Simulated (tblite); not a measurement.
Run report: CH11BNOSi2 (charge −1), geometry relaxation (part 1 of 2)

The run: geometry relaxation of CH11BNOSi2, charge −1. Method and program: GFN2-xTB geometry optimisation, gas phase (tblite 0.8.0).

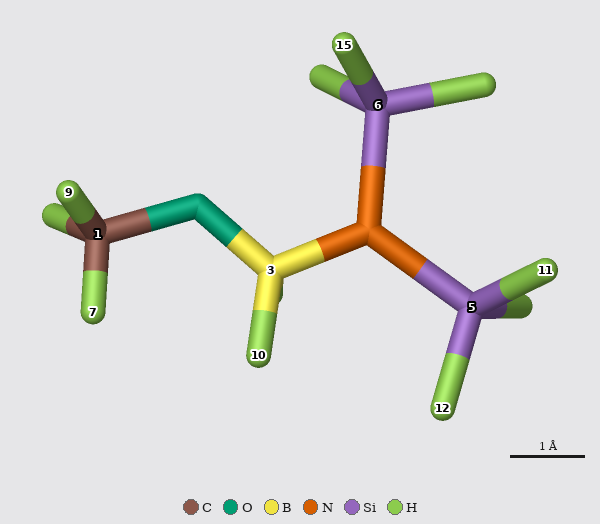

Fig. 1: The input geometry (stick view, seen at a tilt; atoms are numbered from 1 in the order of the input).

Input file
```
{"job": {"kind": "relax", "xc": "GFN2-xTB", "basis": "xTB"}, "charge": -1, "multiplicity": 1}
C      2.870800    -0.241600     0.242600
O      1.502300     0.179300     0.282600
B      0.507300    -0.555000    -0.232300
N     -0.828900    -0.003700    -0.123900
Si    -2.240200    -0.858400    -0.730600
Si    -1.007200     1.520500     0.746500
H      2.967100    -1.182000    -0.307400
H      3.257800    -0.352000     1.274300
H      3.460500     0.530700    -0.261700
H      0.705100    -1.597900    -0.798600
H     -2.989500     0.028300    -1.692300
H     -1.790100    -2.087800    -1.456100
H     -3.178500    -1.231800     0.381200
H     -0.516600     1.417900     2.156300
H     -0.281900     2.638100     0.053500
H     -2.467100     1.831200     0.778600
H      0.251300    -1.242200     0.734300
```

The first line tells a small driver script what to run in tblite; the rest is the geometry in Å.

Run as:
```bash
OMP_NUM_THREADS=1 python <driver script> task.json out
```

What the program printed
```
step      E/eV     max force
  0    -534.57333    5.920
  1    -535.78544    3.358
  2    -536.34197    1.826
  3    -536.66839    1.467
  4    -536.77178    1.092
  5    -536.86726    0.664
  6    -536.89556    0.430
  7    -536.91196    0.343
  8    -536.92417    0.279
  9    -536.93312    0.213
 10    -536.94078    0.252
 11    -536.94851    0.281
 12    -536.95699    0.217
 13    -536.96503    0.233
 14    -536.97341    0.309
 15    -536.98229    0.364
 16    -536.99051    0.290
 17    -536.99735    0.205
 18    -537.00313    0.200
 19    -537.00913    0.297
 20    -537.01722    0.369
 21    -537.02616    0.286
 22    -537.03256    0.214
 23    -537.03703    0.207
 24    -537.04181    0.236
 25    -537.04791    0.284
 26    -537.05542    0.274
 27    -537.06260    0.207
 28    -537.06755    0.224
 29    -537.07104    0.202
 30    -537.07479    0.174
 31    -537.07885    0.203
 32    -537.08309    0.202
 33    -537.08757    0.174
 34    -537.09239    0.159
 35    -537.09811    0.191
 36    -537.10591    0.235
 37    -537.11529    0.302
 38    -537.12464    0.281
 39    -537.13343    0.216
 40    -537.14323    0.235
 41    -537.14832    0.217
 42    -537.15438    0.168
 43    -537.16119    0.210
 44    -537.16583    0.225
 45    -537.16965    0.162
 46    -537.17242    0.150
 47    -537.17462    0.147
 48    -537.17733    0.136
 49    -537.17879    0.105
 50    -537.18102    0.098
 51    -537.18262    0.097
 52    -537.18420    0.101
 53    -537.18549    0.096
 54    -537.18665    0.086
 55    -537.18764    0.075
 56    -537.18852    0.073
 57    -537.18937    0.066
 58    -537.19032    0.086
 59    -537.19139    0.104
 60    -537.19251    0.106
 61    -537.19364    0.105
 62    -537.19489    0.109
 63    -537.19641    0.145
 64    -537.19809    0.148
 65    -537.19948    0.091
 66    -537.20035    0.080
 67    -537.20122    0.078
 68    -537.20250    0.114
 69    -537.20413    0.124
 70    -537.20586    0.116
 71    -537.20730    0.090
 72    -537.20854    0.089
 73    -537.20982    0.110
 74    -537.21106    0.086
 75    -537.21215    0.078
 76    -537.21310    0.069
 77    -537.21411    0.127
 78    -537.21530    0.156
 79    -537.21664    0.127
 80    -537.21789    0.090
 81    -537.21902    0.085
 82    -537.22024    0.162
 83    -537.22198    0.224
 84    -537.22454    0.214
 85    -537.22766    0.129
 86    -537.22954    0.106
 87    -537.23094    0.084
 88    -537.23209    0.111
 89    -537.23344    0.120
 90    -537.23513    0.134
 91    -537.23640    0.139
 92    -537.23680    0.157
 93    -537.23786    0.049
 94    -537.23819    0.041
 95    -537.23876    0.046
 96    -537.23923    0.061
 97    -537.23980    0.055
 98    -537.24020    0.056
 99    -537.24056    0.050
100    -537.24090    0.055
101    -537.24124    0.048
102    -537.24145    0.025
103    -537.24154    0.015
104    -537.24158    0.017
105    -537.24164    0.023
106    -537.24170    0.021
107    -537.24176    0.016
108    -537.24180    0.016
109    -537.24182    0.012
110    -537.24185    0.011
111    -537.24188    0.015
112    -537.24192    0.017
113    -537.24197    0.016
114    -537.24201    0.013
115    -537.24205    0.014
116    -537.24209    0.014
117    -537.24213    0.017
118    -537.24219    0.017
119    -537.24227    0.023
120    -537.24235    0.021
121    -537.24242    0.022
122    -537.24249    0.024
123    -537.24259    0.026
124    -537.24276    0.039
125    -537.24306    0.047
126    -537.24350    0.060
127    -537.24398    0.054
128    -537.24435    0.032
129    -537.24452    0.030
130    -537.24464    0.029
131    -537.24475    0.041
132    -537.24494    0.036
133    -537.24527    0.042
134    -537.24585    0.056
135    -537.24622    0.055
136    -537.24647    0.059
137    -537.24674    0.040
138    -537.24691    0.028
139    -537.24706    0.027
140    -537.24730    0.025
141    -537.24750    0.029
142    -537.24780    0.037
143    -537.24820    0.048
144    -537.24864    0.043
145    -537.24893    0.041
146    -537.24844    0.105
147    -537.24926    0.033
148    -537.24938    0.025
149    -537.24970    0.020
150    -537.24980    0.022
151    -537.24994    0.022
152    -537.25003    0.020
153    -537.25012    0.021
154    -537.25020    0.027
155    -537.25030    0.025
156    -537.25041    0.020
157    -537.25051    0.021
158    -537.25062    0.028
159    -537.25075    0.035
160    -537.25090    0.033
161    -537.25101    0.026
162    -537.25108    0.018
163    -537.25114    0.016
164    -537.25119    0.018
165    -537.25123    0.019
166    -537.25127    0.021
167    -537.25132    0.017
168    -537.25135    0.012
169    -537.25137    0.012
170    -537.25139    0.015
171    -537.25142    0.018
172    -537.25146    0.020
173    -537.25150    0.015
174    -537.25152    0.009
```

Trajectory as extended XYZ (Å, eV, eV/Å), 13 of the 175 frames kept, from step=0 to step=174
```
17
Properties=species:S:1:pos:R:3:forces:R:3 step=0 energy=-534.57333
C     2.8708   -0.2416    0.2426   -1.4970   0.5300   0.0970
O     1.5023    0.1793    0.2826    4.8750   3.3570   0.1000
B     0.5073   -0.5550   -0.2323   -1.1920  -4.9400   1.8850
N    -0.8289   -0.0037   -0.1239   -4.6210   3.3210  -1.5490
Si   -2.2402   -0.8584   -0.7306    1.4840   0.7870   0.2540
Si   -1.0072    1.5205    0.7465    0.6350  -1.4180  -0.9770
H     2.9671   -1.1820   -0.3074    0.0100  -0.0450   0.1160
H     3.2578   -0.3520    1.2743   -0.1800  -0.1010  -0.2930
H     3.4605    0.5307   -0.2617    0.1780   0.1040  -0.0850
H     0.7051   -1.5979   -0.7986    0.5690   0.6220  -2.7240
H    -2.9895    0.0283   -1.6923   -0.0100  -0.3310   0.1910
H    -1.7901   -2.0878   -1.4561   -0.3140   0.3760   0.2140
H    -3.1785   -1.2318    0.3812    0.1440  -0.0080  -0.2970
H    -0.5166    1.4179    2.1563   -0.1470   0.1500  -0.2550
H    -0.2819    2.6381    0.0535   -0.1750  -0.1590   0.2790
H    -2.4671    1.8312    0.7786    0.1970   0.0350   0.0580
H     0.2513   -1.2422    0.7343    0.0430  -2.2800   2.9870
17
Properties=species:S:1:pos:R:3:forces:R:3 step=14 energy=-536.97341
C     2.8100   -0.1867    0.2262   -0.0990   0.0950   0.0260
O     1.5195    0.2965    0.1903    0.0000  -0.0420  -0.1380
B     0.4632   -0.7431    0.0253   -0.0170  -0.3010  -0.0670
N    -0.8782    0.0097   -0.1481   -0.0440   0.0320  -0.0030
Si   -2.2220   -0.8289   -0.7587    0.0680  -0.0210   0.0750
Si   -0.9286    1.4987    0.6870    0.0630  -0.0850   0.0440
H     2.9171   -1.1439   -0.3191   -0.0670   0.1590   0.1080
H     3.1477   -0.3529    1.2692    0.0480  -0.0530  -0.0900
H     3.4893    0.5441   -0.2458    0.0020   0.0030   0.1000
H     0.6954   -1.4296   -0.9751    0.0120   0.0550   0.0660
H    -3.0375   -0.0079   -1.6832    0.0360   0.0540  -0.0390
H    -1.8507   -2.0612   -1.4645    0.0100   0.0190  -0.0660
H    -3.1671   -1.2582    0.2957   -0.1440  -0.0770   0.0720
H    -0.5219    1.4099    2.0964    0.1180   0.0470   0.0720
H    -0.2536    2.6484    0.0570    0.0700  -0.0730  -0.0410
H    -2.3593    1.8813    0.7754   -0.1070   0.0990  -0.0550
H     0.3989   -1.4827    1.0191    0.0500   0.0890  -0.0630
17
Properties=species:S:1:pos:R:3:forces:R:3 step=29 energy=-537.07104
C     2.7166   -0.0801    0.2424   -0.0230  -0.0010  -0.0140
O     1.4114    0.3154    0.0718   -0.0090  -0.0660  -0.0040
B     0.4328   -0.8266    0.0288    0.0150   0.0790  -0.0980
N    -0.9437   -0.1311    0.0231   -0.0220   0.0300  -0.0480
Si   -2.2791   -0.8633   -0.7205    0.0630   0.0050  -0.0020
Si   -0.7977    1.4399    0.6941    0.0070  -0.0640  -0.0600
H     2.9457   -0.9743   -0.3625   -0.0370  -0.0250   0.0360
H     2.9294   -0.3371    1.2983    0.0940   0.0280  -0.0540
H     3.4069    0.7121   -0.0871   -0.0750   0.1060   0.1550
H     0.6262   -1.4712   -0.9928   -0.0230  -0.0930   0.0200
H    -2.9915    0.0694   -1.6276   -0.0590  -0.0130   0.0150
H    -1.8890   -2.0294   -1.5364   -0.0520   0.0500   0.0320
H    -3.3117   -1.3829    0.2255    0.0450   0.0450  -0.0060
H    -0.3570    1.4728    2.1041    0.0230  -0.0500  -0.0340
H    -0.0297    2.4374   -0.0622   -0.0230   0.0560  -0.0270
H    -2.1969    1.9699    0.7259    0.0510   0.0030   0.0210
H     0.5495   -1.5273    1.0219    0.0240  -0.0910   0.0680
17
Properties=species:S:1:pos:R:3:forces:R:3 step=44 energy=-537.16583
C     2.6226    0.0833    0.3303    0.0350  -0.0120   0.0740
O     1.2935    0.1850    0.0003    0.0180  -0.0270  -0.0880
B     0.3814   -1.0233    0.0007   -0.0600   0.1480   0.1590
N    -0.9480   -0.2435   -0.0268    0.0970  -0.0520   0.0570
Si   -2.3697   -0.8395   -0.7102    0.0700   0.0420   0.0120
Si   -0.5446    1.3286    0.5656    0.0190  -0.0040  -0.0400
H     3.1750   -0.5744   -0.3640   -0.1050  -0.0040  -0.0100
H     2.7681   -0.3207    1.3450    0.0110  -0.0630   0.0850
H     3.0875    1.0777    0.2935   -0.0430   0.0480  -0.0110
H     0.5512   -1.7268   -0.9710    0.0730   0.0090  -0.0790
H    -3.1150    0.1648   -1.5045   -0.0140   0.0250   0.0090
H    -2.0616   -1.9569   -1.6182   -0.0820  -0.0600  -0.0420
H    -3.3621   -1.3705    0.2654   -0.0170  -0.0160   0.0380
H    -0.0191    1.3551    1.9445    0.0260  -0.0020  -0.0270
H     0.1194    2.3343   -0.2863    0.0280  -0.0210  -0.0300
H    -1.8852    1.9903    0.7421   -0.0150  -0.0920   0.0000
H     0.5288   -1.6700    1.0404   -0.0420   0.0800  -0.1080
17
Properties=species:S:1:pos:R:3:forces:R:3 step=58 energy=-537.19032
C     2.5759    0.1351    0.3908    0.0210   0.0100  -0.0010
O     1.2659    0.1694   -0.0225    0.0250   0.0270  -0.0300
B     0.3807   -1.0597   -0.0225   -0.0030  -0.0440  -0.0280
N    -0.9375   -0.2900   -0.0545    0.0260  -0.0820   0.0080
Si   -2.3958   -0.8339   -0.6970   -0.0530  -0.0010   0.0300
Si   -0.4406    1.2751    0.4989   -0.0100   0.0630   0.0320
H     3.1960   -0.4304   -0.3235    0.0120  -0.0120   0.0310
H     2.6897   -0.3350    1.3810   -0.0070  -0.0250   0.0250
H     2.9584    1.1620    0.4490    0.0150   0.0130   0.0060
H     0.5836   -1.7563   -0.9964    0.0260   0.0070  -0.0420
H    -3.1368    0.2252   -1.4260    0.0060  -0.0290   0.0350
H    -2.2110   -1.9475   -1.6546    0.0020   0.0220   0.0120
H    -3.3608   -1.3708    0.3125    0.0270   0.0260  -0.0120
H     0.1195    1.3498    1.8677   -0.0180   0.0110  -0.0150
H     0.1723    2.2744   -0.4028   -0.0170   0.0090  -0.0200
H    -1.7839    1.9155    0.7322   -0.0140   0.0240  -0.0130
H     0.5464   -1.6892    1.0148   -0.0380  -0.0190  -0.0180
17
Properties=species:S:1:pos:R:3:forces:R:3 step=72 energy=-537.20854
C     2.5870    0.1179    0.4738   -0.0010   0.0260   0.0130
O     1.3080    0.1834   -0.0269    0.0500   0.0020  -0.0030
B     0.4253   -1.0505   -0.1216    0.0770   0.0060  -0.0320
N    -0.9013   -0.2997   -0.1181   -0.0340   0.0300   0.0340
Si   -2.4115   -0.8342   -0.6374   -0.0120   0.0090  -0.0160
Si   -0.4641    1.2814    0.4429    0.0380  -0.0620  -0.0510
H     3.2453   -0.4566   -0.1999   -0.0270  -0.0060   0.0410
H     2.6235   -0.3615    1.4681   -0.0070   0.0000  -0.0350
H     2.9908    1.1360    0.5654   -0.0200  -0.0210   0.0080
H     0.6651   -1.6688   -1.1405   -0.0530   0.0070  -0.0480
H    -3.1870    0.2414   -1.2939   -0.0290   0.0110  -0.0240
H    -2.3225   -1.9358   -1.6160    0.0290  -0.0410  -0.0010
H    -3.3148   -1.3379    0.4355    0.0030  -0.0470   0.0490
H     0.1090    1.4131    1.7979   -0.0150   0.0130   0.0300
H     0.1110    2.2453   -0.5159    0.0010   0.0280   0.0150
H    -1.8292    1.8794    0.6703    0.0420   0.0320  -0.0010
H     0.5877   -1.7595    0.8632   -0.0420   0.0110   0.0190
```

Run time: the GFN2-xTB geometry optimisation behind this (17 atoms in its input) took 1.2 s of wall time on one thread of AMD EPYC 9R45. The host was shared with other jobs, which can slow a run.
